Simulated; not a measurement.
System: atomic seaborgium (Sg), configuration [Rn] 5f14 6d4 7s2 (6d3/2: 4). All runs are Dirac and spherical, computed with the in-house radial solver. Wanted, and plotted below: the eigenvalue (eV) of the 6d3/2 orbital by 5 methods.

The deepest is LDA (Perdew-Wang) (−4.19) and the shallowest exchange-only B88 (−3.14), a spread of 1.05 eV. In order (eV): LDA (Perdew-Wang) (−4.19), Wu-Cohen GGA (−4.00), PBE (−3.96), XLYP (−3.86), exchange-only B88 (−3.14).

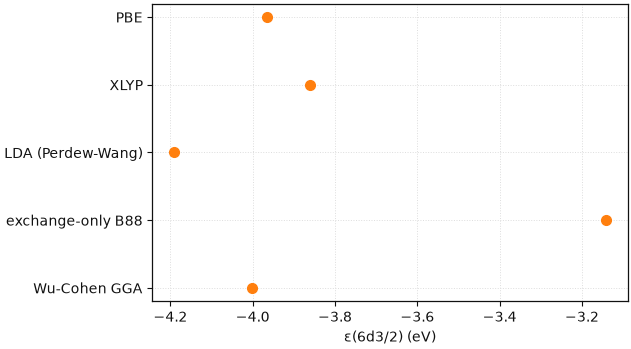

Timing: 5 timed runs behind this took 0.31 to 0.32 s of wall time each (median 0.32 s), on one thread (processor not recorded).
